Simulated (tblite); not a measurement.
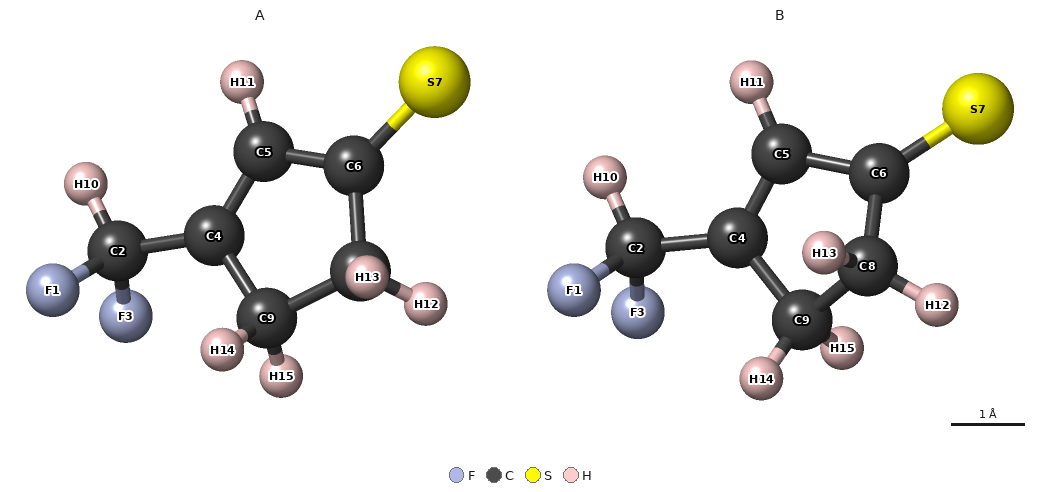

Two geometries of C₆H₆F₂S, drawn at one scale. One is the start of a relaxation, the other its converged end. A ball-and-stick model, seen at a tilt.

All numbers below come from GFN2-xTB geometry optimisation, gas phase (tblite). 

Which one is relaxed?

Structure A is the relaxed one. After 65 geometry steps the energy has fallen by 0.553 eV. The largest move after the best rigid fit is that of H13, 0.93 Å. By element the largest moves are H 0.93 Å, S 0.84 Å, C 0.31 Å, F 0.21 Å. Among the contacts that change: C4–C5 1.308 → 1.342 Å, C2–F3 1.388 → 1.359 Å, C5–H11 1.101 → 1.075 Å, C5–C6 1.457 → 1.438 Å. Bond angles that change, for instance: H12–C8–H13 115.3° → 106.8°, C6–C8–C9 97.9° → 105.2°, C9–C8–H13 106.8° → 112.4°. Among other motions, torsion angles change about C6–C8 by about 45°, C8–C9 by about 40°, C5–C6 by about 25°.

Run time: a run of the GFN2-xTB geometry optimisation behind this (15 atoms in its input) took 0.56 s of wall time on one thread of Intel Xeon, with a peak memory of 0.18 GiB. The host was shared with other jobs.
